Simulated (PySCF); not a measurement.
## Geometry relaxation of BSCl

BSCl (Chlorothioborine), computed with PBE0-D3(BJ)/def2-SVP geometry optimisation, gas phase (PySCF 2.14.0).

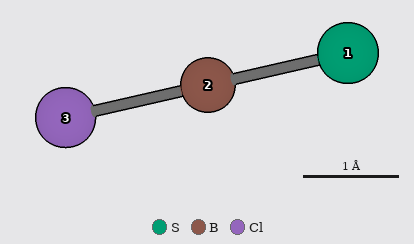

*The starting structure (ball-and-stick view, seen at a tilt; atoms are numbered from 1 in the order of the input).*

### Input file
```
{"job": {"xc": "PBE0", "basis": "def2-SVP", "d3": "d3bj", "grid": 1, "kind": "geom"}, "charge": 0, "multiplicity": 1}
S     -1.614829     0.161335    -0.006256
B     -0.005233     0.102995    -0.004196
Cl     1.631544     0.043537    -0.002102
```

The first line tells a small driver script what to run in PySCF; the rest is the geometry in Å.

Hardware: 1 CPU thread, shared host.

Run as:
```bash
OMP_NUM_THREADS=1 python <driver script> task.json out
```

### What the program printed
```
step   0  E = -882.69089502  max force = 0.032747
step   1  E = -882.69219011  max force = 0.012052
step   2  E = -882.69234552  max force = 0.003874
step   3  E = -882.69236587  max force = 0.000178
step   4  E = -882.69236604  max force = 0.000050
optimisation converged
```

### Trajectory as extended XYZ (Å, eV, eV/Å), 5 frames, from step=0 to step=4
```
3
Properties=species:S:1:pos:R:3:forces:R:3 step=0 energy=-24019.24268
S    -1.6148    0.1613   -0.0063   -0.1718   0.0083  -0.0003
B    -0.0052    0.1030   -0.0042   -1.5121   0.0554  -0.0020
Cl    1.6315    0.0435   -0.0021    1.6839  -0.0636   0.0023
3
Properties=species:S:1:pos:R:3:forces:R:3 step=1 energy=-24019.27792
S    -1.6968    0.1786   -0.1137   -0.1084   0.0040  -0.0001
B    -0.0882    0.1143   -0.1113    0.6197  -0.0201   0.0006
Cl    1.6157    0.0484   -0.1088   -0.5113   0.0161  -0.0005
3
Properties=species:S:1:pos:R:3:forces:R:3 step=2 energy=-24019.28215
S    -1.6943    0.1796   -0.1137   -0.0194   0.0013   0.0000
B    -0.0834    0.1144   -0.1113    0.1992  -0.0051   0.0001
Cl    1.6085    0.0473   -0.1087   -0.1798   0.0038  -0.0001
3
Properties=species:S:1:pos:R:3:forces:R:3 step=3 energy=-24019.28271
S    -1.6925    0.1815   -0.1138    0.0007   0.0014  -0.0001
B    -0.0811    0.1146   -0.1113   -0.0092   0.0018  -0.0001
Cl    1.6044    0.0453   -0.1086    0.0085  -0.0031   0.0002
3
Properties=species:S:1:pos:R:3:forces:R:3 step=4 energy=-24019.28271
S    -1.6925    0.1828   -0.1139    0.0005   0.0016  -0.0001
B    -0.0812    0.1147   -0.1113   -0.0017   0.0010  -0.0001
Cl    1.6045    0.0438   -0.1086    0.0012  -0.0026   0.0001
```

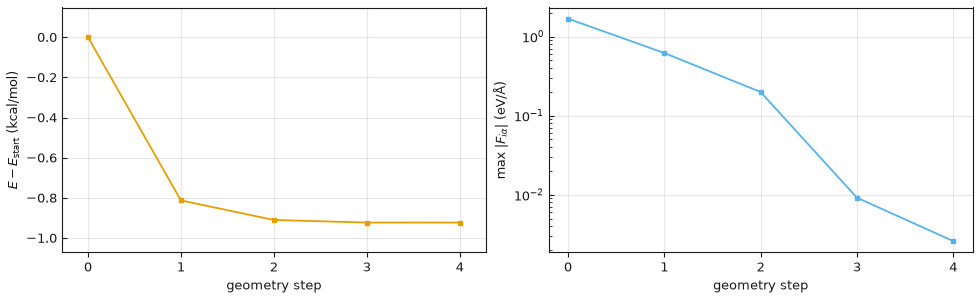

*Progress of the relaxation, step by step (steps are counted from 0).*

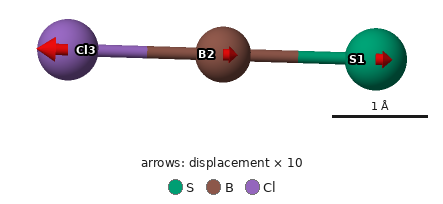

*The starting structure with the displacements as red arrows, magnified 10 times (ball-and-stick view, seen at a tilt). The two geometries are laid on each other by the best rigid fit.*

The energy falls by 0.92 kcal/mol in 4 geometry steps. Largest force component: 1.7 eV/Å at the start, 0.0026 eV/Å at the end. Cl3 moves most after the best rigid fit: 0.034 Å. Largest moves by element: Cl 0.034 Å, S 0.018 Å, B 0.016 Å. Among the contacts that change: B2–Cl3 1.638 → 1.687 Å. (Atoms are counted from 1 in the order of the input.)

### Results in brief

```csv
quantity,value
outcome,converged
total energy,−882.692366 hartree
dipole moment,1.69 D
point group,C*v
wall time,9.8 s
peak memory,0.26 GiB
```
